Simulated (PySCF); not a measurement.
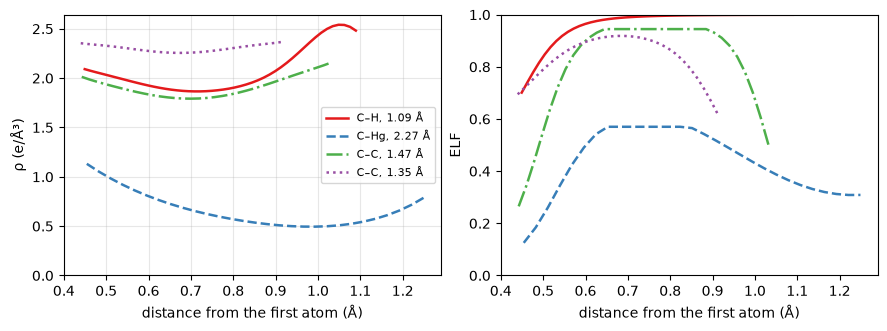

Figure 1: C5H5Hg (charge +1). Electron density and electron localisation function along straight lines between neighbouring atoms. The curves leave out the atomic cores.

Core potentials replace the inner electrons of Hg.

Computed with RKS PBE0, Hg def2-SVP with ECP60, C def2-SVP, H def2-SVP; non-relativistic Hamiltonian with scalar-relativistic core potentials where named; density fitting (PySCF).

Input file:

```
mol = gto.M(atom='''
Hg    -1.03930    -0.67675    -1.03292
C      1.29865     0.08190     1.86362
C      0.38786     1.25364     1.91106
C     -0.84742     0.88291     1.49990
C     -0.77548    -0.56269     1.21990
C      0.61756    -1.00175     1.42301
H      2.34120     0.09893     2.18614
H      0.67507     2.24246     2.27306
H     -1.75552     1.48409     1.47491
H     -1.62021    -1.22897     1.45086
H      0.97311    -2.02757     1.33171''',
    basis={'Hg': 'def2-SVP', 'C': 'def2-SVP', 'H': 'def2-SVP'},
    ecp={'Hg': 'def2-SVP'},
    charge=1, spin=0)
mf = dft.RKS(mol, xc='PBE0')
mf.grids.atom_grid = (75, 302)  # f atoms: at least (60, 302), unpruned
mf = mf.density_fit()  # Hg def2-universal-JKFIT, C def2-universal-JKFIT, H def2-universal-JKFIT
mf.conv_tol = 1e-09; mf.max_cycle = 55
mf.kernel(dm0)
```

Launched as:

```sh
OMP_NUM_THREADS=2 python run.py
```

What can be read from the curves?

Answer. C–H (1.09 Å): the density is about 2 e/Å³ at the midpoint; the ELF climbs to about 1 towards the hydrogen, as it does in any bond to H; a covalent bond by its length.
C–Hg (2.27 Å): the density is about 0.57 e/Å³ at the midpoint, with its minimum of 0.49 e/Å³ about 1.0 Å from C; the ELF peaks at about 0.55 in the valence shell of C, 0.7 Å from its nucleus, and is about 0.35 at the midpoint.
C–C (1.47 Å): ρ at the midpoint is about 1.8 e/Å³; the ELF peaks at about 0.95 between the atoms: localised, covalent bonding.
C–C (1.35 Å): ρ at the midpoint is about 2.3 e/Å³; the ELF peaks at about 0.90 between the atoms (a covalent bond).

Time and hardware: the PySCF run behind this (11 atoms in its input) took 23 s (wall time) on 2 threads of Arm Neoverse V2. The host was shared with other jobs.
